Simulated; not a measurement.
# BiTeBr: electron bands

A single layer of BiTeBr with a hexagonal cell, 3.9 Å from its lowest to its highest nuclei; a = 4.228 Å in the plane. These bands were computed with PBE and spin–orbit coupling (a plane-wave cutoff of 420 eV and 6 × 6 × 1 k-points). Dots are the computed points. Zero is the top of the valence band.

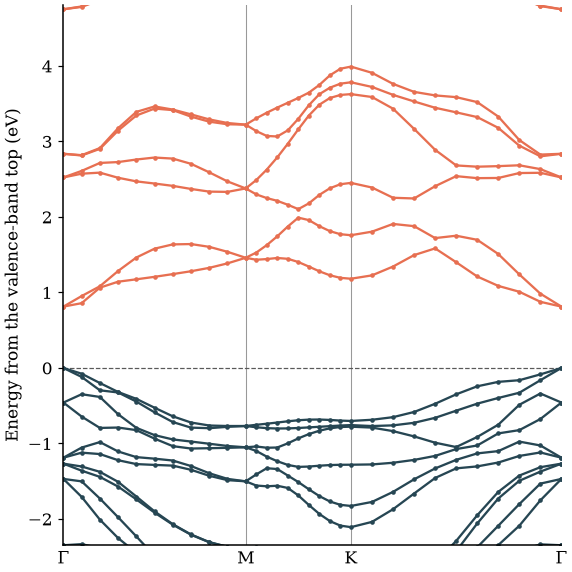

**Where on the path does the valence band peak?** At Γ.

**Where does the lowest empty state lie?** At Γ.

**Is the gap on this path direct, and how large is it?** Direct, 0.81 eV.

Gaps from PBE tend to fall short of measured ones, often by a third or more.

The run (SCF and bands, PBE, spin-orbit, BiTeBr, 3 atoms, k-mesh 6×6×1, cutoff 420 eV) took 20 s on 8 threads of Arm Neoverse V2, shared host.
